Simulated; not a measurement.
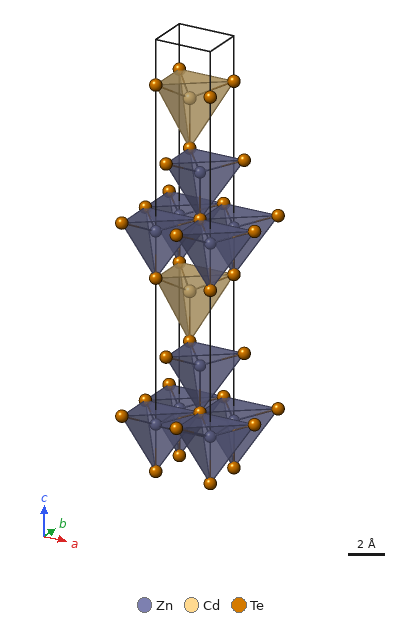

*The input geometry (polyhedral view of the cell of the calculation, seen slightly off an axis; polyhedra are completed across the faces of the cell). An atom can appear more than once, as a periodic image.*

# Zn2CdTe3: single-point calculation

System: Zn2CdTe3 (P3m1, 12 atoms in the cell).
Method: DFT PBE, scalar-relativistic, plane waves, PAW, no spin polarisation.

The structure was made by a generator, so it may or may not be a known phase. Figures and captions count atoms from 1; the log counts them from 0 in places.

Input file
```yaml
crystal:
  lattice:
    - [4.4672939318, 0.0, 0.0]
    - [-2.2336469659, 3.8687900311, 0.0]
    - [0.0, 0.0, 22.0020174861]
  atoms:
    - { symbol: Zn, position: [0.0, 0.0, 0.0036372334] }
    - { symbol: Zn, position: [0.0, 0.0, 0.5036372334] }
    - { symbol: Zn, position: [0.6666666667, 0.3333333333, 0.1635785208] }
    - { symbol: Zn, position: [0.6666666667, 0.3333333333, 0.6635785208] }
    - { symbol: Cd, position: [0.3333333333, 0.6666666667, 0.3315341094] }
    - { symbol: Cd, position: [0.3333333333, 0.6666666667, 0.8315341094] }
    - { symbol: Te, position: [0.0, 0.0, 0.3822517112] }
    - { symbol: Te, position: [0.0, 0.0, 0.8822517112] }
    - { symbol: Te, position: [0.3333333333, 0.6666666667, 0.202114041] }
    - { symbol: Te, position: [0.3333333333, 0.6666666667, 0.702114041] }
    - { symbol: Te, position: [0.6666666667, 0.3333333333, 0.0418843841] }
    - { symbol: Te, position: [0.6666666667, 0.3333333333, 0.5418843841] }
basis:
  ecutwfc: 420
kpoints:
  mp_grid: { grid: [3, 3, 1] }
hamiltonian:
  xc: pbe
scf:
  occupations: { method: gaussian, width: 0.1 }
  lower_state_search: "off"
output:
  forces: true
  stress: true
  eigenvalues: true
```

Hardware: 1 thread of Arm Neoverse V2, 24 GiB of memory available, shared host.

Command:
```bash
dft run input.yaml --threads 1 --pin off --max-ram 2560MiB --backend cpu --events-out ev --progress --plain --runs-dir out
```

What the program printed
```
Engine: dft, aarch64-unknown-linux-gnu
Pseudopotentials: kind: paw
Pseudopotential: Zn, paw, valence charge 12, recommended cutoff 420 eV (normal), Zn.paw
Pseudopotential: Cd, paw, valence charge 20, recommended cutoff 420 eV (normal), Cd.paw
Pseudopotential: Te, paw, valence charge 16, recommended cutoff 420 eV (normal), Te.paw
Functional definition: PBE
  parameter kappa = 0.804
  parameter beta = 0.06672455060314922
  exchange = pbe_x(kappa = kappa, mu = beta*pi^2/3)
  correlation = pbe_c(beta = beta)
Crystal: 12 atoms, lattice volume = 380.261 Å³
Basis set: ecut = 420 eV, 7459 PW (Γ), exchange–correlation on 60×60×300 points (8 copies of the dense FFT grid, shifted against one another)
Bands: 111, of which v1, the nominal top of the filled ones, is band 92 counted from 1 (91 counted from 0)
Symmetry: 12 space group operations
Space group: P3m1 (ITA 156), of the structure as read, at distance tolerance 7.2e-5 Å
k-points: 3 of 9 (time reversal used)
Non-local potential: Zn, projectors of the file, l = 0: 2, l = 1: 2, l = 2: 3, l = 3: 1
Non-local potential: Cd, projectors of the file, l = 0: 3, l = 1: 2, l = 2: 2, l = 3: 1
Non-local potential: Te, projectors of the file, l = 0: 2, l = 1: 2, l = 2: 2, l = 3: 2
PAW form: soft (Blöchl's): semilocal exchange-correlation on the pseudo side does not see the compensation charge
PAW one-centre angular grid: Zn, 590 points (default); XC on 64 Gauss nodes
PAW one-centre angular grid: Cd, 590 points (default); XC on 64 Gauss nodes
PAW one-centre angular grid: Te, 590 points (default); XC on 64 Gauss nodes
Initial density: superposition of atomic densities (neutral atoms: chi_scale 0, normalization atom), corrected by the library's trained network
Initial wavefunctions: pseudopotential atomic-orbital guess
Functional: x = pbe(κ = 0.804, μ = 0.2195149727645171), c = pbe(β = 0.06672455060314922)
SCF iter   1: F=—  HF=-71669.355632 eV  |F-HF|=—  |Δ(HF+E_count)|=         —  Δρ=1.64e-3  dr2=1.26e-2  ethr=1.77e-3  ⟨swp⟩=11.0  Hψ=1531  notcnv=0
preconditioner: auto → Resta (q_TF=auto, 2.417 Å⁻¹)  ε∞=4.6  [insulator: Δε(μ)=0.706 eV  Ē_g=10.363 eV  σ=0.100 eV  W_gap=1.00  n_scr=94 (ndim 8)  ℏωp=19.8 eV  f_vac=0.149  D(μ)=0.00/eV (n_scr^D=0)  ε∞_Penn≈4.6]
SCF iter   2: F=—  HF=-71669.357390 eV  |F-HF|=—  |Δ(HF+E_count)|=   1.76e-3  Δρ=8.58e-4  dr2=3.29e-3  ethr=6.86e-6  ⟨swp⟩=2.3  Hψ=547  notcnv=0
SCF iter   3: F=—  HF=-71669.357604 eV  |F-HF|=—  |Δ(HF+E_count)|=   2.14e-4  Δρ=3.09e-4  dr2=4.10e-4  ethr=1.79e-6  ⟨swp⟩=2.7  Hψ=527  notcnv=0
automatic band count: iteration 3 solves 106 bands in place of 111: the levels show a gap, and the empty bands left out lie too high to hold charge; the band table lists the bands solved (type scf.n_extra_bands for more)
SCF iter   4: F=—  HF=-71669.357716 eV  |F-HF|=—  |Δ(HF+E_count)|=   1.13e-4  Δρ=1.20e-4  dr2=7.29e-5  ethr=2.23e-7  ⟨swp⟩=2.0  Hψ=456  notcnv=0
SCF iter   5: F=—  HF=-71669.357967 eV  |F-HF|=—  |Δ(HF+E_count)|=   2.51e-4  Δρ=1.03e-4  dr2=3.13e-5  ethr=3.96e-8  ⟨swp⟩=2.0  Hψ=424  notcnv=0
SCF iter   6: F=—  HF=-71669.357970 eV  |F-HF|=—  |Δ(HF+E_count)|=   2.61e-6  Δρ=2.61e-5  dr2=4.38e-6  ethr=1.70e-8  ⟨swp⟩=2.0  Hψ=404  notcnv=0
SCF iter   7: F=—  HF=-71669.357976 eV  |F-HF|=—  |Δ(HF+E_count)|=   5.89e-6  Δρ=7.35e-6  dr2=2.76e-7  ethr=2.38e-9  ⟨swp⟩=2.0  Hψ=458  notcnv=0
SCF iter   8: F=-71669.357976 eV  HF=-71669.357976 eV  |F-HF|=1.85e-8  |Δ(HF+E_count)|=   3.90e-7  Δρ=3.35e-6  dr2=5.63e-8  ethr=5.43e-11  ⟨swp⟩=10.0  Hψ=1292  notcnv=0
SCF 1 converged in 8 iterations: F = -71669.357976 eV  dr2 = 5.63e-8
  greatest PAW one-centre occupation: 1.000 electrons in one spin orbital (limit 2), on the Cd atom at site 5 (counted from 0), in its partial waves of l = 0
SCF converged after 8 iterations
Free energy (F): -71669.357976 eV
Harris-Foulkes:  -71669.357976 eV  (|F-HF|=1.85e-8)
Internal energy: -71669.357976 eV  (E = F + TS)
E sigma→0 (E₀):  -71669.357976 eV
Entropy (-TS):   -0.000000 eV (-0.000 meV/atom)
Fermi energy:    7.035270 eV
--- Per-component energies (eV) ---
  E_band       = -2745.727749
  E_kinetic    = 2614.599943
  E_local      = -24802.896753  (includes V_loc(G=0)·N_el)
  E_nonlocal   = 663.801161
  E_hartree    = 12503.295714
  E_xc         = -1644.062114
  E_vxc        = -1270.722093  (∫ρ·V_xc dr)
  E_paw        = -43457.463034  (= ΣΔE_a)
  E_vpaw       = -4957.098998  (= ΣTr[D̂ρ^β])
  E_aug_tail   = -0.002561  (compensation charges beyond the density's cutoff)
  E_ewald      = -17546.630332
  E_smearing   = -0.000000  (= −TS)
  E_closure    = 0.000000  (closes the sum)
  Σ components = -71669.357976   (vs F -71669.357976, Δ=0.00e0)
--- Forces (eV/Å), atoms counted from 1 ---
  atom   1  Zn    -0.00000000     0.00000000    -0.05349101
  atom   2  Zn    -0.00000000     0.00000000    -0.05349101
  atom   3  Zn     0.00000000     0.00000000    -0.05012307
  atom   4  Zn     0.00000000     0.00000000    -0.05012307
  atom   5  Cd    -0.00000000     0.00000000    -0.05252916
  atom   6  Cd    -0.00000000     0.00000000    -0.05252916
  atom   7  Te     0.00000000    -0.00000000     0.08591375
  atom   8  Te     0.00000000    -0.00000000     0.08591375
  atom   9  Te     0.00000000    -0.00000000     0.01645187
  atom  10  Te     0.00000000    -0.00000000     0.01645187
  atom  11  Te     0.00000000    -0.00000000     0.05380842
  atom  12  Te     0.00000000    -0.00000000     0.05380842
  max |Σ_I F_I| component: 6.16e-5 eV/Å
--- Stress (GPa, compression-positive) ---
        0.926006       0.000000      -0.000000
        0.000000       0.926006      -0.000000
       -0.000000      -0.000000      -0.499344
  P = ⅓ Tr σ = 0.4509 GPa (4.509 kbar)
--- Band table (eV) ---
  k-point 0: bands = ["-95.4744", "-95.4744", "-56.5390", "-56.5390", "-56.5360", "-56.5360", "-56.5360", "-56.5360", "-29.4895", "-29.4895", "-29.4853", "-29.4853", "-29.4796", "-29.4796", "-29.4796", "-29.4796", "-29.4745", "-29.4745", "-29.4745", "-29.4745", "-29.4689", "-29.4689", "-29.4689", "-29.4689", "-29.4594", "-29.4594", "-29.4594", "-29.4594", "-29.2822", "-29.2822", "-29.2658", "-29.2658", "-29.2658", "-29.2658", "-29.2308", "-29.2308", "-29.2308", "-29.2308", "-4.7109", "-4.6449", "-4.4423", "-4.2741", "-4.1248", "-4.0214", "-1.5800", "-1.5800", "-1.5800", "-1.5800", "-1.4474", "-1.4362", "-1.3777", "-1.3777", "-1.3777", "-1.3777", "-0.1527", "-0.1527", "-0.1519", "-0.1519", "-0.1463", "-0.1243", "-0.1243", "-0.1237", "-0.1237", "-0.1198", "-0.0117", "0.0143", "0.0143", "0.0143", "0.0143", "0.0259", "0.0259", "0.0260", "0.0260", "0.0708", "1.9250", "2.7330", "2.8877", "4.6497", "4.8016", "5.7502", "5.7502", "5.8200", "5.8200", "6.0714", "6.0714", "6.2437", "6.2437", "6.5353", "6.5645", "6.5645", "6.6816", "6.6816", "7.3794", "8.1025", "8.1444", "8.2762", "8.8392", "8.9526", "10.9980", "11.0504", "11.0504", "11.0561", "11.2754", "11.2754", "11.4523", "11.4523"]
  k-point 1: bands = ["-95.4744", "-95.4744", "-56.5390", "-56.5390", "-56.5361", "-56.5361", "-56.5361", "-56.5361", "-29.4891", "-29.4891", "-29.4850", "-29.4850", "-29.4798", "-29.4798", "-29.4796", "-29.4796", "-29.4747", "-29.4747", "-29.4745", "-29.4745", "-29.4689", "-29.4689", "-29.4683", "-29.4683", "-29.4594", "-29.4594", "-29.4587", "-29.4587", "-29.2819", "-29.2819", "-29.2660", "-29.2660", "-29.2657", "-29.2657", "-29.2308", "-29.2308", "-29.2302", "-29.2302", "-4.2663", "-4.2245", "-4.1053", "-4.0151", "-3.9086", "-3.8608", "-1.5276", "-1.5276", "-1.4650", "-1.4648", "-1.3987", "-1.3977", "-1.3605", "-1.3605", "-1.2360", "-1.2354", "-0.1209", "-0.1171", "-0.1113", "-0.1107", "-0.0893", "-0.0841", "-0.0721", "-0.0715", "-0.0402", "-0.0313", "-0.0054", "0.0057", "0.0187", "0.0188", "0.0191", "0.0253", "0.0325", "0.0327", "0.1286", "0.1654", "2.1283", "2.2589", "2.4996", "2.6585", "3.2306", "3.2721", "3.9195", "4.2493", "4.6604", "4.8761", "4.9811", "5.1313", "5.2884", "5.5553", "5.6651", "5.6739", "5.8880", "6.0700", "8.5455", "8.9805", "9.1190", "9.1795", "9.5830", "9.6958", "9.8490", "9.9658", "11.1642", "11.4294", "11.7127", "11.7402", "11.8371", "12.2476"]
  k-point 2: bands = ["-95.4744", "-95.4744", "-56.5390", "-56.5390", "-56.5361", "-56.5361", "-56.5361", "-56.5361", "-29.4889", "-29.4889", "-29.4848", "-29.4848", "-29.4798", "-29.4798", "-29.4797", "-29.4797", "-29.4747", "-29.4747", "-29.4746", "-29.4746", "-29.4685", "-29.4685", "-29.4684", "-29.4684", "-29.4589", "-29.4589", "-29.4588", "-29.4588", "-29.2818", "-29.2817", "-29.2660", "-29.2660", "-29.2658", "-29.2658", "-29.2303", "-29.2303", "-29.2303", "-29.2303", "-3.9391", "-3.9391", "-3.8766", "-3.8766", "-3.8743", "-3.8743", "-1.5311", "-1.5306", "-1.3978", "-1.3977", "-1.3842", "-1.3841", "-1.3819", "-1.3818", "-1.0145", "-1.0145", "-0.0977", "-0.0968", "-0.0899", "-0.0897", "-0.0782", "-0.0779", "-0.0037", "-0.0027", "-0.0025", "-0.0016", "-0.0006", "-0.0004", "0.0169", "0.0177", "0.0195", "0.0206", "0.1882", "0.1899", "0.2102", "0.2112", "2.0499", "2.0566", "2.0823", "2.0861", "2.5397", "2.6024", "3.7454", "3.8034", "3.9980", "4.0155", "4.0462", "4.3174", "4.9268", "4.9283", "4.9440", "5.1849", "5.2485", "5.2954", "9.4224", "9.5381", "9.5434", "10.1165", "10.2625", "10.3322", "11.0774", "11.2390", "11.3904", "11.6808", "11.8042", "12.1942", "12.2337", "12.3540"]
```

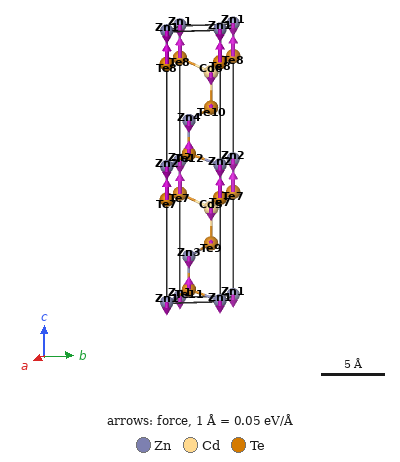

*Forces on the atoms as pink arrows (ball-and-stick view of the cell of the calculation, seen slightly off an axis; atoms are numbered from 1 in the order of the input).*

The largest act on Te7, Te8 (0.09 eV/Å); Te11, Te12 (0.05 eV/Å); Zn1, Zn2 (0.05 eV/Å); Cd5, Cd6 (0.05 eV/Å), among others. The geometry is not a stationary point of this energy.

Key numbers

```tsv
quantity	value
outcome	converged
space group (tolerance 0.01 Å)	P3m1 (156)
electrons treated	184
free energy	−71669.3580 eV
Fermi energy	7.035 eV
gap on the k-point mesh	0.70 eV
pressure	0.45 GPa
largest force (length of the vector)	0.086 eV/Å
wall time	11 s
peak memory	0.58 GiB
```
